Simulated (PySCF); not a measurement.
# Excited-state calculation, with input and output: C$_{4}$H$_{10}$O$_{2}$Si

C$_{4}$H$_{10}$O$_{2}$Si, SMILES C=C(C)[Si](C)(O)O, computed with TDDFT PBE0/def2-SVP, vertical, gas phase, core orbitals frozen in the response (PySCF 2.14.0).

The run did not end well. The geometry comes from this level: GFN2-xTB.

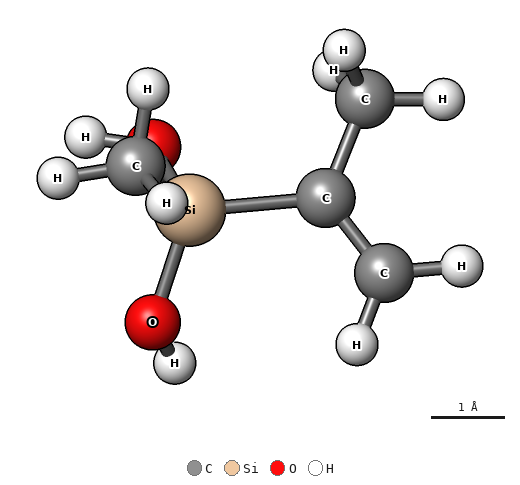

**Figure 1.** The structure (ball-and-stick view, seen at a tilt). Bond lengths as drawn: C–C 1.33 to 1.50 Å, C–H 1.08 to 1.09 Å, C–Si 1.89 to 1.90 Å, H–O 0.95 Å and O–Si 1.64 Å.

### Input file
```
{"job": {"kind": "uv", "xc": "PBE0", "basis": "def2-SVP", "nstates": 25, "ntriplets": 2, "tda": false, "max_iter": 3, "scf": {"max_cycle": 72}}, "charge": 0, "multiplicity": 1}
C      1.378775    -1.620419     0.415178
C      0.929136    -0.490824    -0.114874
C      1.868574     0.504736    -0.722906
Si    -0.909403    -0.049468    -0.127508
C     -1.403777     1.231095     1.180860
O     -1.877854    -1.326322     0.204183
O     -1.137868     0.493073    -1.657919
H      0.717147    -2.341736     0.865606
H      2.429333    -1.871849     0.427540
H      2.895598     0.145205    -0.710608
H      1.816278     1.444554    -0.175584
H      1.569483     0.707255    -1.748797
H     -2.475156     1.405806     1.167756
H     -0.908564     2.181427     1.008186
H     -1.141424     0.897257     2.178271
H     -1.774578    -2.144253    -0.275002
H     -1.982698     0.846494    -1.924293
```

The first line tells a small driver script what to run in PySCF; the rest is the geometry in Å.

Run on 1 CPU thread, shared host.

Run as:
```bash
OMP_NUM_THREADS=1 python <driver script> task.json out
```

### Output
```
final grid: 132896 points
cycle   1  E = -597.4890144423  dE =  7.244e-01  |g| = 9.737e-01  |ddm| = 4.099e+00
cycle   2  E = -597.3524044844  dE =  1.366e-01  |g| = 1.297e+00  |ddm| = 2.125e+00
cycle   3  E = -597.6740457375  dE = -3.216e-01  |g| = 1.030e-01  |ddm| = 1.351e+00
cycle   4  E = -597.6763378961  dE = -2.292e-03  |g| = 3.219e-02  |ddm| = 1.326e-01
cycle   5  E = -597.6766052520  dE = -2.674e-04  |g| = 5.921e-03  |ddm| = 3.433e-02
cycle   6  E = -597.6766105198  dE = -5.268e-06  |g| = 3.576e-03  |ddm| = 7.878e-03
cycle   7  E = -597.6766138141  dE = -3.294e-06  |g| = 5.340e-04  |ddm| = 3.541e-03
cycle   8  E = -597.6766138827  dE = -6.865e-08  |g| = 1.740e-04  |ddm| = 8.341e-04
cycle   9  E = -597.6766138898  dE = -7.123e-09  |g| = 5.779e-05  |ddm| = 2.227e-04
cycle  10  E = -597.6766138905  dE = -6.760e-10  |g| = 1.332e-05  |ddm| = 6.287e-05
converged SCF energy = -597.6766138905

Static polarisability (au): isotropic 67.569, principal 54.671 67.475 80.561

Singlet excitations
state   eV       nm        f      main configurations
  1   6.6126    187.5   0.01754   H-1->L 0.92
  2   7.3330    169.1   0.32772   H->L 0.89
  3   7.7708    159.6   0.03582   H->L+1 0.92
  4   7.8248    158.5   0.00920   H-2->L 0.89
  5   7.9654    155.7   0.00277   H-3->L 0.86
  6   8.2223    150.8   0.01719   H->L+2 0.68, H-1->L+1 0.24
  7   8.2673    150.0   0.03681   H-1->L+1 0.65, H->L+2 0.25
  8   8.4711    146.4   0.00384   H-4->L 0.71, H-5->L 0.22
  9   8.6747    142.9   0.01436   H-1->L+2 0.76, H-3->L+1 0.10
 10   8.7156    142.3   0.01718   H->L+3 0.65, H->L+4 0.13, H-2->L+1 0.10
 11   8.7578    141.6   0.01624   H-2->L+1 0.71, H->L+3 0.10
 12   8.9835    138.0   0.01793   H->L+4 0.47, H-5->L 0.13, H->L+3 0.11
 13   9.0039    137.7   0.01052   H-5->L 0.37, H->L+4 0.22, H-4->L 0.12
 14   9.0702    136.7   0.04007   H-3->L+1 0.48, H-5->L 0.13, H-1->L+2 0.08
 15   9.2420    134.2   0.01903   H-1->L+3 0.70
 16   9.2923    133.4   0.01150   H-2->L+2 0.63, H-3->L+1 0.10
 17   9.5324    130.1   0.01363   H->L+5 0.73, H->L+7 0.11, H->L+4 0.08
 18   9.6339    128.7   0.02975   H-6->L 0.91
 19   9.6454    128.5   0.02832   H-3->L+2 0.69
 20   9.7454    127.2   0.13855   H-7->L 0.49, H-1->L+4 0.33
 21   9.7610    127.0   0.09621   H-1->L+4 0.56, H-7->L 0.29
 22   9.8396    126.0   0.03790   H->L+7 0.74, H->L+5 0.10, H->L+9 0.08
 23   9.8838    125.4   0.00432   H->L+6 0.83, H->L+8 0.11
 24  10.0771    123.0   0.01242   H-2->L+3 0.35, H-4->L+1 0.21, H-3->L+3 0.18
 25  10.1866    121.7   0.01388   H-4->L+1 0.23, H-8->L 0.22, H-2->L+3 0.17

Triplet excitations (Tamm-Dancoff, eV): 4.2784 6.0205
```

### What the run reported

| quantity | value |
| --- | --- |
| outcome | not converged |
| total energy | −597.676614 hartree |
| HOMO | −7.33 eV |
| LUMO | 0.26 eV |
| dipole moment | 0.83 D |
| mean polarisability | 67.57 a.u. |
| lowest singlet excitation | 6.61 eV |
| wall time | 35 s |
| peak memory | 0.78 GiB |

### Diagnosis

Some settings of this run were drawn to be unusual or wrong. The run did not converge. At least one of its steps failed, so the values that rest on that step are not results. Checks after the run noted: response equations did not converge.

Hardware used: one thread of Arm Neoverse V1. The machine was shared with other jobs.
